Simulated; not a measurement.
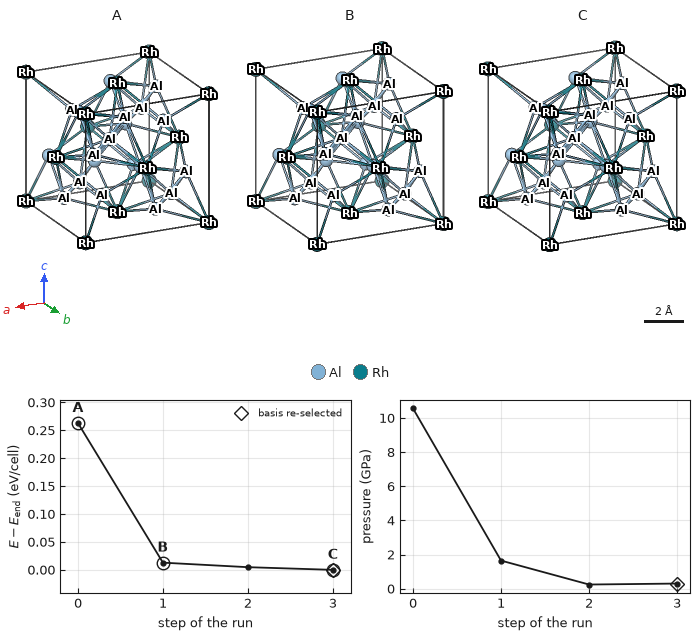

Frames of a relaxation of solid Al5Rh (a generated structure, set up in F-43m) (coarse preliminary run), marked on the history of the run. A ball-and-stick model of the conventional cell (4 times the calculation's cell), seen from a free direction. Lengths and directions refer to the drawn axes.

All numbers below come from DFT PBE, scalar-relativistic, plane waves, PAW. Set-up: plane-wave cutoff 420 eV; k-point mesh 4 × 4 × 4; occupations gaussian; smearing width 0.1 eV; no spin polarisation; cell and atoms relaxed; force threshold 0.04 eV/Å; at most 70 steps.

Describe the path.

Over 2 accepted moves (3 points after the start) the energy falls by 0.263 eV per cell of the calculation. Largest force component: 0.059 eV/Å at the start, 0.0093 eV/Å at the end. Pressure: 10.56 GPa at the start and 0.31 GPa at the end. The SCF was repeated once at an unchanged geometry on a basis and grid sized afresh for the cell, which shifted the energy by 4.8 meV per cell of the calculation at most. The atoms keep their places relative to the cell (all moves are under 0.005 Å). The drawn cell changes as follows: a = b = c 7.038 → 7.257 Å (+3.1 %); the volume changes by +9.6 %. Some distances before and after: Al–Rh 3.047 → 3.142 Å, Al–Rh 2.918 → 3.008 Å, Al–Al 2.484 → 2.567 Å. The space group stays F-43m (No. 216). The run took 7.8 s on 1 thread of Intel(R) Xeon(R) Processor @ 2.70GHz (shared host), peak memory 0.35 GiB. Energy changes below include the shifts from bases selected anew. From step 0 to 1: volume +8.0 %, energy −0.250 eV per cell of the calculation. From step 1 to 3: volume +1.5 %, energy −12.9 meV per cell of the calculation.

```
step  E − E(0), meV/atom  largest force component, eV/Å  pressure, GPa  volume, Å³/atom                      note
   0                0.00                         0.0591          10.56           14.525                          
   1              -41.68                         0.0415           1.65           15.687                          
   2              -43.03                         0.0094           0.25           15.924                          
   3              -43.83                         0.0093           0.31           15.924  same geometry, new basis
```
